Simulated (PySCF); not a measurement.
# C6H8N2: NMR shifts and electronic excitations in gas and solvents

Aim: compute the NMR shifts and electronic excitations of C6H8N2 (`CNc1ccccn1`), and see what a dielectric continuum does where one was used.

Programs: PySCF 2.14.0, with density-fitted response routines of our own. Each step states its level of theory. These are calculated values for one molecule, in the gas phase or a continuum, unless marked as measured. Atoms count from 0, in the outputs and in this text.

## 1. The molecule as given

16 atoms, charge 0, multiplicity 1; geometry from: GFN2-xTB. The atoms were then displaced at random by about 0.01 Å, so the start is not that level's minimum.

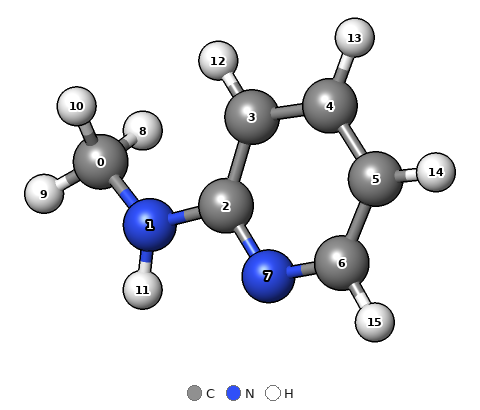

The starting geometry (carbon grey, nitrogen blue, hydrogen white), atoms numbered.

## 2. Optimising the geometry at PBE0-D3(BJ)/def2-SVP

The job: settings as JSON, then the geometry in Å.

```
{"job": {"xc": "PBE0", "basis": "def2-SVP", "d3": "d3bj", "grid": 1, "shake": 0.01, "kind": "geom"}, "charge": 0, "multiplicity": 1}
C      2.607260     0.213850    -0.119100
N      1.451120    -0.358940    -0.788310
C      0.150750    -0.245530    -0.361890
C     -0.199970     0.689250     0.614090
C     -1.572980     0.743020     0.935360
C     -2.475160    -0.096850     0.314480
C     -1.961960    -0.987990    -0.621800
N     -0.679670    -1.060020    -0.956720
H      2.693640    -0.105880     0.929610
H      3.487770    -0.015190    -0.662920
H      2.478760     1.323920    -0.102410
H      1.625760    -1.155220    -1.367380
H      0.455580     1.345640     1.084440
H     -1.929550     1.458560     1.696590
H     -3.527760    -0.087610     0.552000
H     -2.622630    -1.663380    -1.135330
```

The run is started by

```
$ OMP_NUM_THREADS=1 python probes_run.py task.json out
```

The driver reads the jobs from task.json and runs them one after another.

What it wrote:

```text
step   0  E = -342.31735312  max force = 0.061285
step   1  E = -342.32446668  max force = 0.013268
step   2  E = -342.32387167  max force = 0.010427
step   3  E = -342.32501679  max force = 0.002893
step   4  E = -342.32513640  max force = 0.001930
step   5  E = -342.32512027  max force = 0.003189
step   6  E = -342.32518677  max force = 0.000633
step   7  E = -342.32519323  max force = 0.000552
step   8  E = -342.32520323  max force = 0.000197
optimisation converged
```

Wall time 2.2 min (1 thread of Arm Neoverse N1, shared host); peak memory 0.6 GiB.

Relaxation path: (the energy doesn't fall at every step)

| step | energy from step 0 (eV) | largest force component (eV/Å) |
| --- | --- | --- |
| 0 | 0.0000 | 3.1514 |
| 1 | -0.1936 | 0.6823 |
| 2 | -0.1774 | 0.5362 |
| 3 | -0.2085 | 0.1488 |
| 4 | -0.2118 | 0.0992 |
| 5 | -0.2114 | 0.1640 |
| 6 | -0.2132 | 0.0326 |
| 7 | -0.2133 | 0.0284 |
| 8 | -0.2136 | 0.0101 |

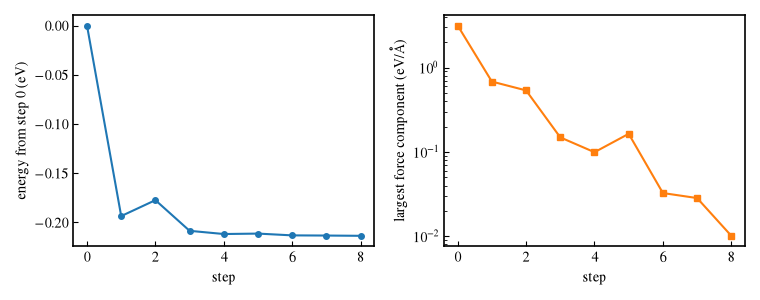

Energy and force, step by step.

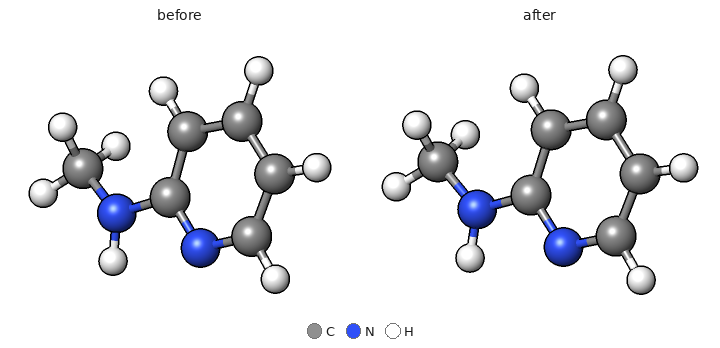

Before and after, at one scale.

Close pairs (by a distance rule), those that changed most:

| bond | before (Å) | after (Å) | change (Å) |
| --- | --- | --- | --- |
| C3–H12 | 1.040 | 1.090 | +0.050 |
| C0–H9 | 1.060 | 1.098 | +0.038 |
| C2–N7 | 1.306 | 1.340 | +0.034 |
| C3–C4 | 1.411 | 1.387 | -0.024 |
| C0–N1 | 1.453 | 1.429 | -0.024 |
| C6–H15 | 1.075 | 1.097 | +0.022 |
| C2–C3 | 1.396 | 1.413 | +0.017 |
| C4–C5 | 1.380 | 1.396 | +0.015 |

The final coordinates are the input of the step that follows.

| at the end point | value |
| --- | --- |
| point group (found at 0.08 Å tolerance) | C1 |
| rotational constants (GHz, main isotopes) | 5.143, 1.577, 1.217 |
| dipole moment (D) | 1.99 |

## 3. Shielding tensors: PBE0/pcSseg-1 in acetonitrile

The job: settings as JSON, then the geometry in Å.

```
{"job": {"kind": "nmr", "xc": "PBE0", "basis": "pcSseg-1", "solvent": "acetonitrile", "pop": true}, "charge": 0, "multiplicity": 1}
C      2.554335     0.416972    -0.222988
N      1.477105    -0.353857    -0.760281
C      0.184501    -0.280540    -0.339808
C     -0.237317     0.646283     0.639546
C     -1.577660     0.657818     0.995511
C     -2.465044    -0.234161     0.391612
C     -1.940771    -1.110406    -0.556921
N     -0.664639    -1.142014    -0.916871
H      2.746553     0.204356     0.846241
H      3.473473     0.191471    -0.779589
H      2.370826     1.501849    -0.318657
H      1.661044    -1.105030    -1.411102
H      0.469615     1.333169     1.105962
H     -1.930574     1.365670     1.750291
H     -3.525211    -0.253704     0.647915
H     -2.596743    -1.834162    -1.056336
```

Level: GIAO PBE0/pcSseg-1 NMR shielding, non-relativistic, IEF-PCM acetonitrile.

What it wrote:

```text
coarse grid: 13600 points
cycle   1  E = -342.4398865159  dE =  1.325e+00  |g| = 3.899e-01  |ddm| = 3.752e+00
cycle   2  E = -342.4352326887  dE =  4.654e-03  |g| = 4.399e-01  |ddm| = 8.006e-01
cycle   3  E = -342.4783338691  dE = -4.310e-02  |g| = 6.472e-02  |ddm| = 3.722e-01
cycle   4  E = -342.4790188238  dE = -6.850e-04  |g| = 3.289e-02  |ddm| = 6.779e-02
cycle   5  E = -342.4792464314  dE = -2.276e-04  |g| = 8.115e-03  |ddm| = 3.071e-02
cycle   6  E = -342.4792609600  dE = -1.453e-05  |g| = 2.574e-03  |ddm| = 9.154e-03
cycle   7  E = -342.4792624954  dE = -1.535e-06  |g| = 5.536e-04  |ddm| = 2.388e-03
final grid: 132208 points
cycle   8  E = -342.5228230652  dE = -4.135e-05  |g| = 7.625e-03  |ddm| = 4.303e-02
cycle   9  E = -342.5228228468  dE =  2.184e-07  |g| = 7.952e-03  |ddm| = 1.408e-02
cycle  10  E = -342.5228375325  dE = -1.469e-05  |g| = 1.060e-03  |ddm| = 6.915e-03
cycle  11  E = -342.5228377795  dE = -2.470e-07  |g| = 2.858e-04  |ddm| = 1.050e-03
cycle  12  E = -342.5228377965  dE = -1.699e-08  |g| = 8.542e-05  |ddm| = 2.775e-04
cycle  13  E = -342.5228377980  dE = -1.529e-09  |g| = 2.791e-05  |ddm| = 8.513e-05
cycle  14  E = -342.5228377982  dE = -1.700e-10  |g| = 7.157e-06  |ddm| = 2.389e-05
converged SCF energy = -342.5228377982

GIAO shielding tensors (ppm)
atom      isotropic    diamagn.    paramagn.     s11        s22        s33       span
  0 C      156.244     243.263     -87.018    133.554    151.772    183.406     49.852
  1 N      173.369     328.111    -154.742    115.913    156.644    247.552    131.639
  2 C       22.527     249.649    -227.122    -52.794     -8.107    128.482    181.276
  3 C       79.227     256.978    -177.750    -16.293     75.041    178.934    195.227
  4 C       39.312     251.604    -212.292    -77.307     17.071    178.172    255.478
  5 C       68.446     257.848    -189.402    -40.112     69.928    175.521    215.633
  6 C       29.393     250.032    -220.639    -79.230     25.282    142.127    221.357
  7 N      -25.109     334.884    -359.993   -238.280    -95.873    258.826    497.105
  8 H       28.498      28.351       0.147     24.492     25.810     35.193     10.701
  9 H       28.045      26.236       1.809     23.254     26.541     34.339     11.085
 10 H       28.429      28.548      -0.119     24.691     25.895     34.702     10.011
 11 H       26.692      33.891      -7.199     18.578     26.567     34.933     16.355
 12 H       24.843      33.181      -8.338     20.597     24.346     29.586      8.989
 13 H       23.460      29.937      -6.477     20.596     23.340     26.443      5.847
 14 H       24.562      29.852      -5.290     22.312     24.782     26.591      4.279
 15 H       23.080      28.636      -5.556     18.993     24.149     26.098      7.105
```

It took 37 s on 1 thread of Arm Neoverse N1, shared host; peak memory 0.95 GiB.

Shifts follow as δ = σ(reference) − σ, with reference shieldings (ppm) from runs at the same level and on the same kind of geometry: ¹H TMS 31.24, ¹³C TMS 185.5, ¹⁵N NH3 268.5. The references are single molecules in the same continuum, so shifts against H2O, NH3, PH3, H3PO4 or CFCl3 are not on the usual liquid scales and can be off by tens of ppm. Atoms listed in one row are averaged.

| atoms | environment | σ (ppm) | δ (ppm) |
| --- | --- | --- | --- |
| C2 | aromatic carbon bearing nitrogen | 22.5 | 162.9 |
| C6 | aromatic CH next to a ring nitrogen | 29.4 | 156.1 |
| C4 | aromatic CH | 39.3 | 146.2 |
| C5 | aromatic CH | 68.4 | 117.0 |
| C3 | aromatic CH | 79.2 | 106.2 |
| C0 | methyl carbon bonded to N | 156.2 | 29.2 |
| H15 | hydrogen on an aromatic CH next to a ring nitrogen | 23.08 | 8.16 |
| H13 | hydrogen on an aromatic CH | 23.46 | 7.78 |
| H14 | hydrogen on an aromatic CH | 24.56 | 6.68 |
| H12 | hydrogen on an aromatic CH | 24.84 | 6.40 |
| H11 | hydrogen on an aniline-type nitrogen | 26.69 | 4.55 |
| H8, H9, H10 | hydrogen on a methyl carbon bonded to N | 28.32 | 2.92 |
| N7 | pyridine-type ring nitrogen | -25.1 | 293.6 |
| N1 | aniline-type nitrogen | 173.4 | 95.1 |

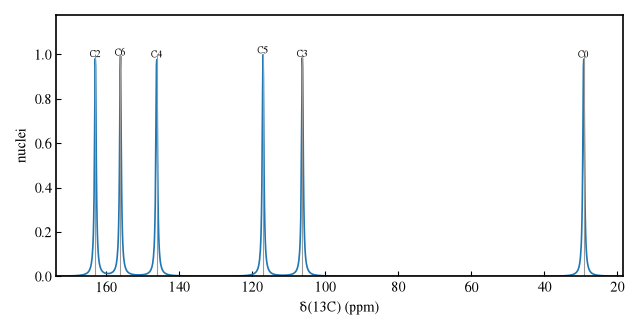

¹³C lines at the computed shifts, without couplings. Lines are broadened to a width of 0.53 ppm (Lorentzian).

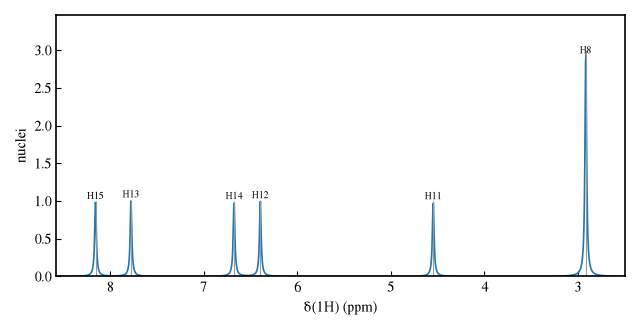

¹H lines at the computed shifts, without couplings. Lines are broadened to a width of 0.02 ppm (Lorentzian).

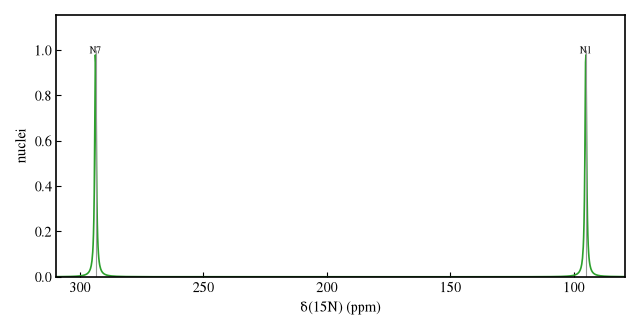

¹⁵N lines at the computed shifts, without couplings. Lines are broadened to a width of 0.79 ppm (Lorentzian).

Charges from the same density, by scheme (e):

| atoms | Mulliken | IAO | Hirshfeld | ESP fit |
| --- | --- | --- | --- | --- |
| C0 | -0.09 | -0.31 | -0.05 | -0.23 |
| N1 | -0.53 | -0.32 | -0.11 | -0.55 |
| C2 | 0.43 | 0.24 | 0.10 | 0.91 |
| C3 | -0.23 | -0.25 | -0.09 | -0.66 |
| C4 | -0.02 | -0.12 | -0.04 | 0.22 |
| C5 | -0.23 | -0.24 | -0.09 | -0.67 |
| C6 | 0.13 | -0.01 | 0.00 | 0.53 |
| N7 | -0.52 | -0.38 | -0.22 | -0.91 |

Hirshfeld charges:

C0 -0.05; N1 -0.11; C2 0.10; C3 -0.09; C4 -0.04; C5 -0.09; C6 0.00; N7 -0.22; H8 0.04; H9 0.06; H10 0.05; H11 0.13; H12 0.05; H13 0.06; H14 0.05; H15 0.05

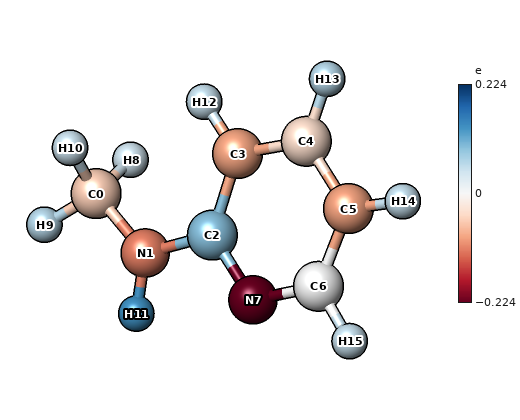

Hirshfeld charges, as colours on the atoms.

Mayer bond orders: C0–N1 0.96, N1–C2 1.15, C2–C3 1.27, C3–C4 1.49, C4–C5 1.38, C5–C6 1.42, C6–N7 1.49, N7–C2 1.40.

Ring of atoms C2, C3, C4, C5, C6, N7: NICS(0) -5.8, NICS(1) -9.2, NICS(1)zz -21.9 ppm (means of both faces).

## 4. NMR shieldings: PBE0/pcSseg-1 in chloroform

Settings changed since step 3:

```diff
@@ -1,2 +1,2 @@
-{"job": {"kind": "nmr", "xc": "PBE0", "basis": "pcSseg-1", "solvent": "acetonitrile", "pop": true}, "charge": 0, "multiplicity": 1}
+{"job": {"kind": "nmr", "xc": "PBE0", "basis": "pcSseg-1", "solvent": "chloroform", "pop": false}, "charge": 0, "multiplicity": 1}
 C      2.554335     0.416972    -0.222988
```

Method: GIAO PBE0/pcSseg-1 NMR shielding, non-relativistic, IEF-PCM chloroform.

What it wrote:

```text
coarse grid: 13600 points
cycle   1  E = -342.4362680584  dE =  1.329e+00  |g| = 3.925e-01  |ddm| = 3.752e+00
cycle   2  E = -342.4306622497  dE =  5.606e-03  |g| = 4.475e-01  |ddm| = 8.229e-01
cycle   3  E = -342.4753939781  dE = -4.473e-02  |g| = 6.816e-02  |ddm| = 3.896e-01
cycle   4  E = -342.4761521039  dE = -7.581e-04  |g| = 3.469e-02  |ddm| = 7.279e-02
cycle   5  E = -342.4764086158  dE = -2.565e-04  |g| = 8.208e-03  |ddm| = 3.317e-02
cycle   6  E = -342.4764237726  dE = -1.516e-05  |g| = 2.743e-03  |ddm| = 9.518e-03
cycle   7  E = -342.4764255515  dE = -1.779e-06  |g| = 6.004e-04  |ddm| = 2.612e-03
final grid: 132208 points
cycle   8  E = -342.5200106099  dE = -4.095e-05  |g| = 7.700e-03  |ddm| = 4.292e-02
cycle   9  E = -342.5200097653  dE =  8.446e-07  |g| = 8.177e-03  |ddm| = 1.456e-02
cycle  10  E = -342.5200253212  dE = -1.556e-05  |g| = 1.159e-03  |ddm| = 7.322e-03
cycle  11  E = -342.5200256252  dE = -3.040e-07  |g| = 2.958e-04  |ddm| = 1.186e-03
cycle  12  E = -342.5200256439  dE = -1.872e-08  |g| = 8.842e-05  |ddm| = 2.926e-04
cycle  13  E = -342.5200256455  dE = -1.605e-09  |g| = 2.924e-05  |ddm| = 8.641e-05
cycle  14  E = -342.5200256457  dE = -1.825e-10  |g| = 7.448e-06  |ddm| = 2.504e-05
converged SCF energy = -342.5200256457

GIAO shielding tensors (ppm)
atom      isotropic    diamagn.    paramagn.     s11        s22        s33       span
  0 C      156.113     243.210     -87.097    133.404    151.730    183.205     49.801
  1 N      174.711     328.054    -153.343    118.278    156.458    249.397    131.119
  2 C       22.704     249.651    -226.947    -53.406     -7.046    128.564    181.970
  3 C       79.755     257.039    -177.284    -15.575     76.277    178.563    194.138
  4 C       39.966     251.648    -211.682    -76.536     18.801    177.632    254.168
  5 C       68.446     257.959    -189.513    -40.061     70.335    175.064    215.126
  6 C       29.336     249.813    -220.476    -79.363     25.484    141.889    221.252
  7 N      -29.194     334.426    -363.620   -247.676    -98.610    258.703    506.379
  8 H       28.519      28.399       0.121     24.522     25.837     35.200     10.678
  9 H       28.116      26.339       1.777     23.337     26.630     34.382     11.044
 10 H       28.457      28.603      -0.146     24.745     25.915     34.712      9.966
 11 H       26.800      33.980      -7.180     18.669     26.644     35.086     16.418
 12 H       24.972      33.301      -8.329     20.735     24.443     29.738      9.004
 13 H       23.560      30.005      -6.446     20.696     23.428     26.555      5.859
 14 H       24.636      29.887      -5.252     22.397     24.810     26.700      4.303
 15 H       23.087      28.656      -5.569     19.017     24.100     26.145      7.128
```

It took 34 s on 1 thread of Arm Neoverse N1, shared host; peak memory 0.96 GiB.

This run: δ C2 162.5, C6 155.8, C4 145.2, C5 116.7, H15 8.16, H13 7.69 ppm.

## 5. Shielding tensors: WP04/pcSseg-1 in chloroform

Settings changed since step 4:

```diff
@@ -1,2 +1,2 @@
-{"job": {"kind": "nmr", "xc": "PBE0", "basis": "pcSseg-1", "solvent": "chloroform", "pop": false}, "charge": 0, "multiplicity": 1}
+{"job": {"kind": "nmr", "xc": "WP04", "basis": "pcSseg-1", "solvent": "chloroform", "pop": false}, "charge": 0, "multiplicity": 1}
 C      2.554335     0.416972    -0.222988
```

Method: GIAO WP04/pcSseg-1 NMR shielding, non-relativistic, IEF-PCM chloroform.

What it wrote:

```text
coarse grid: 13600 points
cycle   1  E = -350.9647602754  dE =  1.155e+00  |g| = 6.894e-01  |ddm| = 3.834e+00
cycle   2  E = -350.9062704668  dE =  5.849e-02  |g| = 8.647e-01  |ddm| = 1.417e+00
cycle   3  E = -351.0745567478  dE = -1.683e-01  |g| = 1.536e-01  |ddm| = 8.096e-01
cycle   4  E = -351.0790871537  dE = -4.530e-03  |g| = 5.164e-02  |ddm| = 1.395e-01
cycle   5  E = -351.0796157807  dE = -5.286e-04  |g| = 1.891e-02  |ddm| = 5.421e-02
cycle   6  E = -351.0797025948  dE = -8.681e-05  |g| = 4.788e-03  |ddm| = 1.959e-02
cycle   7  E = -351.0797079047  dE = -5.310e-06  |g| = 1.065e-03  |ddm| = 4.173e-03
final grid: 132208 points
cycle   8  E = -351.1469052806  dE = -6.184e-05  |g| = 8.504e-03  |ddm| = 5.459e-02
cycle   9  E = -351.1468980274  dE =  7.253e-06  |g| = 1.027e-02  |ddm| = 1.579e-02
cycle  10  E = -351.1469227547  dE = -2.473e-05  |g| = 1.708e-03  |ddm| = 8.732e-03
cycle  11  E = -351.1469234482  dE = -6.935e-07  |g| = 4.008e-04  |ddm| = 1.670e-03
cycle  12  E = -351.1469234816  dE = -3.342e-08  |g| = 1.643e-04  |ddm| = 4.266e-04
cycle  13  E = -351.1469234878  dE = -6.146e-09  |g| = 3.982e-05  |ddm| = 1.503e-04
cycle  14  E = -351.1469234880  dE = -2.617e-10  |g| = 1.892e-05  |ddm| = 3.642e-05
converged SCF energy = -351.1469234880

GIAO shielding tensors (ppm)
atom      isotropic    diamagn.    paramagn.     s11        s22        s33       span
  0 C      141.726     243.478    -101.752    119.474    136.602    169.101     49.628
  1 N      159.790     329.481    -169.691    103.559    143.711    232.099    128.540
  2 C        8.969     252.377    -243.408    -68.365    -19.286    114.557    182.922
  3 C       66.274     258.115    -191.841    -28.642     62.793    164.669    193.311
  4 C       28.789     252.844    -224.055    -87.113      9.585    163.893    251.007
  5 C       55.949     257.885    -201.936    -51.757     56.912    162.693    214.450
  6 C       17.845     251.204    -233.359    -92.066     15.926    129.675    221.741
  7 N      -42.352     334.983    -377.335   -258.265   -111.912    243.121    501.386
  8 H       28.807      29.143      -0.336     25.246     26.262     34.914      9.668
  9 H       28.611      26.007       2.603     24.206     27.173     34.453     10.247
 10 H       28.758      29.419      -0.661     25.371     26.434     34.470      9.099
 11 H       27.020      33.953      -6.933     19.330     27.068     34.661     15.330
 12 H       25.520      34.715      -9.195     21.413     24.806     30.341      8.928
 13 H       24.236      30.588      -6.352     21.512     23.911     27.285      5.772
 14 H       25.192      29.940      -4.748     22.954     25.184     27.438      4.484
 15 H       23.693      28.963      -5.270     19.881     24.416     26.783      6.902
```

Wall time 35 s (1 thread of Arm Neoverse N1, shared host); peak memory 0.95 GiB.

This run: δ C2 164.1, C6 155.3, C4 144.3, C5 117.2, H15 7.85, H13 7.31 ppm.

## 6. Nuclear shieldings: wB97X-D/pcSseg-1 in chloroform

Settings changed since step 5:

```diff
@@ -1,2 +1,2 @@
-{"job": {"kind": "nmr", "xc": "WP04", "basis": "pcSseg-1", "solvent": "chloroform", "pop": false}, "charge": 0, "multiplicity": 1}
+{"job": {"kind": "nmr", "xc": "wB97X-D", "basis": "pcSseg-1", "solvent": "chloroform", "pop": false}, "charge": 0, "multiplicity": 1}
 C      2.554335     0.416972    -0.222988
```

Level: GIAO wB97X-D/pcSseg-1 NMR shielding, non-relativistic, IEF-PCM chloroform.

What it wrote:

```text
coarse grid: 13600 points
cycle   1  E = -342.7124432529  dE =  1.634e+00  |g| = 3.892e-01  |ddm| = 3.715e+00
cycle   2  E = -342.7314002393  dE = -1.896e-02  |g| = 3.392e-01  |ddm| = 6.605e-01
cycle   3  E = -342.7532950451  dE = -2.189e-02  |g| = 5.050e-02  |ddm| = 2.475e-01
cycle   4  E = -342.7537968866  dE = -5.018e-04  |g| = 2.852e-02  |ddm| = 7.168e-02
cycle   5  E = -342.7539778544  dE = -1.810e-04  |g| = 4.849e-03  |ddm| = 2.720e-02
cycle   6  E = -342.7539857218  dE = -7.867e-06  |g| = 1.793e-03  |ddm| = 8.271e-03
final grid: 132208 points
cycle   7  E = -342.8021036798  dE = -1.831e-04  |g| = 4.914e-03  |ddm| = 4.851e-02
cycle   8  E = -342.8021075616  dE = -3.882e-06  |g| = 4.090e-03  |ddm| = 9.106e-03
cycle   9  E = -342.8021108990  dE = -3.337e-06  |g| = 7.223e-04  |ddm| = 2.846e-03
cycle  10  E = -342.8021110770  dE = -1.779e-07  |g| = 3.245e-04  |ddm| = 1.416e-03
cycle  11  E = -342.8021111145  dE = -3.754e-08  |g| = 9.239e-05  |ddm| = 4.241e-04
cycle  12  E = -342.8021111212  dE = -6.698e-09  |g| = 4.928e-05  |ddm| = 2.241e-04
cycle  13  E = -342.8021111229  dE = -1.648e-09  |g| = 1.795e-05  |ddm| = 1.022e-04
cycle  14  E = -342.8021111231  dE = -2.759e-10  |g| = 7.281e-06  |ddm| = 4.943e-05
converged SCF energy = -342.8021111231

GIAO shielding tensors (ppm)
atom      isotropic    diamagn.    paramagn.     s11        s22        s33       span
  0 C      155.873     242.941     -87.068    134.143    151.057    182.420     48.276
  1 N      178.366     328.361    -149.995    122.793    156.972    255.333    132.540
  2 C       20.082     249.769    -229.687    -59.073     -9.187    128.506    187.579
  3 C       79.582     258.076    -178.493    -16.627     76.944    178.429    195.056
  4 C       37.664     252.411    -214.747    -81.732     16.504    178.220    259.952
  5 C       67.952     258.595    -190.643    -42.367     70.650    175.573    217.940
  6 C       27.505     250.143    -222.639    -84.150     23.839    142.826    226.975
  7 N      -28.723     334.875    -363.598   -245.664   -100.820    260.314    505.978
  8 H       28.645      28.606       0.039     24.679     25.992     35.262     10.583
  9 H       28.256      26.410       1.846     23.459     26.755     34.554     11.095
 10 H       28.580      28.817      -0.237     24.856     26.097     34.785      9.929
 11 H       26.945      33.970      -7.025     18.740     26.785     35.311     16.572
 12 H       25.063      33.542      -8.479     20.806     24.526     29.857      9.051
 13 H       23.604      30.058      -6.454     20.807     23.388     26.618      5.811
 14 H       24.726      29.840      -5.115     22.430     24.908     26.839      4.409
 15 H       23.169      28.724      -5.555     19.134     24.124     26.249      7.114
```

It took 46 s on 1 thread of Arm Neoverse N1, shared host; peak memory 0.94 GiB.

Key values: δ C2 165.2, C6 157.8, C4 147.6, C5 117.3, H15 8.19, H13 7.76 ppm.

(Part 1 of 2 ends here.)
